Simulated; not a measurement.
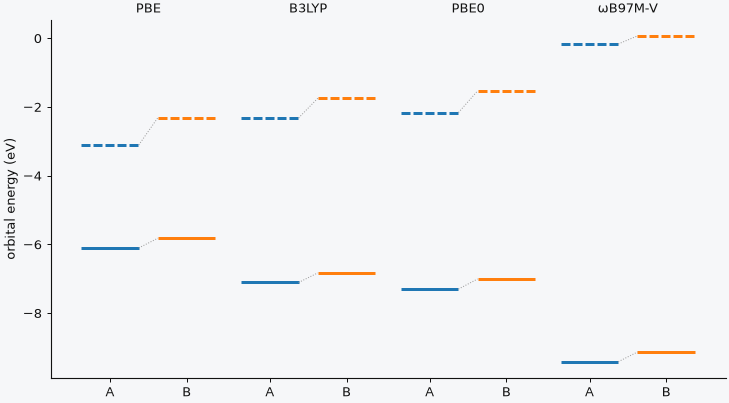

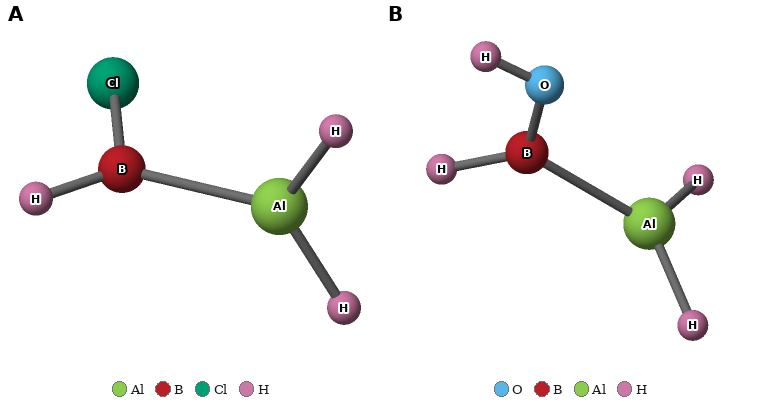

One change: A, AlBH₃Cl (SMILES [AlH2][BH]Cl), becomes B, AlBH₄O (SMILES O[BH][AlH2]). Cl on B is replaced by OH. HOMO (solid) and LUMO (dashed) computed in def2-TZVPP at PBE0-D4/def2-TZVP geometries, both minima by their frequencies, gas phase. Empty levels above zero depend strongly on the basis.

### What does the change do to HOMO and LUMO?

PBE: the HOMO rises by 0.28 eV, the LUMO rises by 0.80 eV, and the separation goes from 3.00 to 3.51 eV. B3LYP: the HOMO rises by 0.28 eV, the LUMO rises by 0.57 eV, and the separation goes from 4.79 to 5.08 eV. PBE0: the HOMO rises by 0.29 eV, the LUMO rises by 0.63 eV, and the separation goes from 5.14 to 5.47 eV. ωB97M-V: the HOMO rises by 0.28 eV, the LUMO rises by 0.23 eV, and the separation goes from 9.25 to 9.20 eV.

### Do the functionals agree on the effect?

They agree on the direction for both levels; the HOMO shift lies between 0.28 and 0.29 eV and the LUMO shift between 0.23 and 0.80 eV, while the separations themselves differ by up to 6.3 eV between functionals.
